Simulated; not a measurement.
**CH5FSi (SMILES FC[SiH3]): density, localisation and related maps**

```xyz
8

C    -0.2813   -0.2530    0.9239
F     0.4121   -0.9962    1.8566
Si   -1.8658    0.4514    1.7047
H    -0.5238   -0.8940    0.0572
H     0.3677    0.5609    0.5537
H    -2.5937    1.2504    0.6712
H    -1.5131    1.3286    2.8588
H    -2.7348   -0.6649    2.1782
```

Geometry: PBE0-D3(BJ)/def2-SVP.

All numbers below come from isolated molecule in a Gaussian basis; Kohn-Sham density functional theory, functional PBE0.

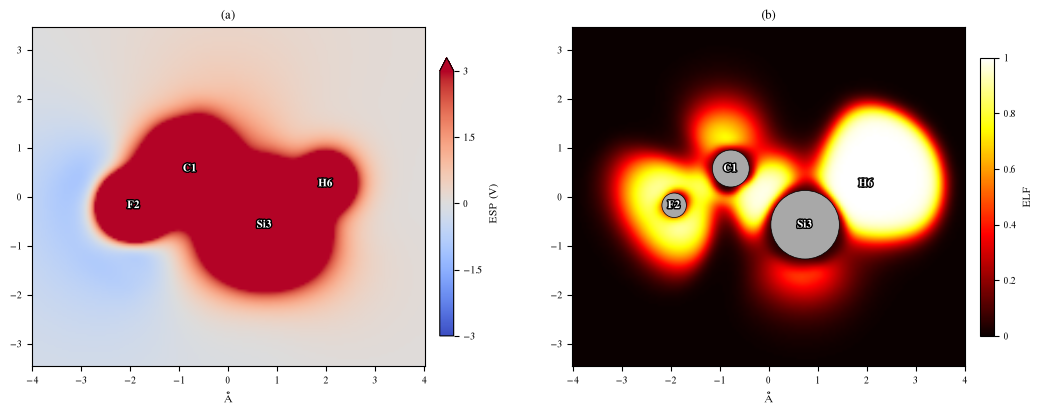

Figure 1. (a) molecular electrostatic potential; (b) electron localisation function on the plane of atoms F2, C1 and Si3. Grey discs cover the atomic cores in the ELF map.

Question: Read the bonding off the picture.

Answer:
- The plane passes through C, F, Si and H nuclei.
- C–F (1.38 Å): the ELF peaks at about 0.85 between the atoms: a shared but strongly polarised pair.
- C–Si (1.90 Å): the ELF peaks at about 1 between the atoms, as expected for localised, covalent bonding.
- Si–H (1.50 Å): the ELF climbs to about 1 towards the hydrogen, as it does in any bond to H.
- The ELF also peaks beside F2, away from the bonds: lone-pair regions.
- In this plane, outside the dense part of the molecule, the potential is most negative (−1.0 V) near F2.

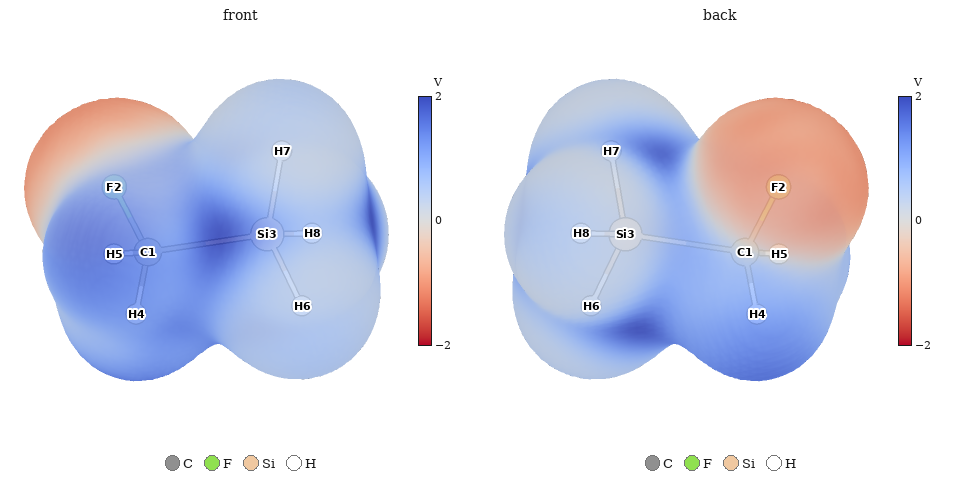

Figure 2. The molecular electrostatic potential painted on the density surface at 0.004 e/bohr³, seen from the front and from behind; red is negative and blue positive.

Question: Where is the surface potential most negative and most positive?

Answer: The most negative region (about −1.0 V, or −23 kcal/mol for a unit charge) lies over F2, the most positive (about +1.9 V, or +44 kcal/mol for a unit charge) over Si3.

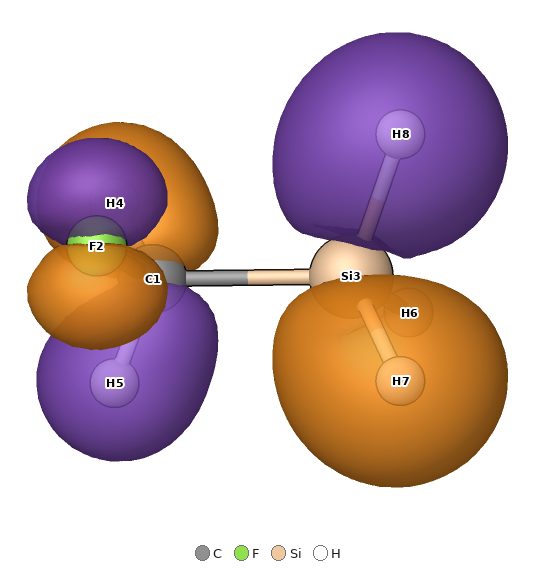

Figure 3. The HOMO−1 at ±0.1 Å⁻³ᐟ² (orange and purple are the two phases), seen from one side.

Question: Where does this orbital lie, and at what energy?

Answer: By Hirshfeld shares it lies mainly on Si3 (about 25 %), H8 (about 20 %), H7 (about 20 %), F2 (about 15 %), C1 (about 10 %), H4 (about 5 %) and H5 (about 5 %). Its energy is −9.57 eV.

Timing: the run behind this (8 atoms in its input) took 5.1 s of wall time on one thread of Arm Neoverse V1. The command was `dft run input.yaml --threads 1 --pin off --max-ram 2610MiB --events-out events.jsonl --progress --plain --runs-dir runs`. The host was shared, so the time is rough. The program was a development build.
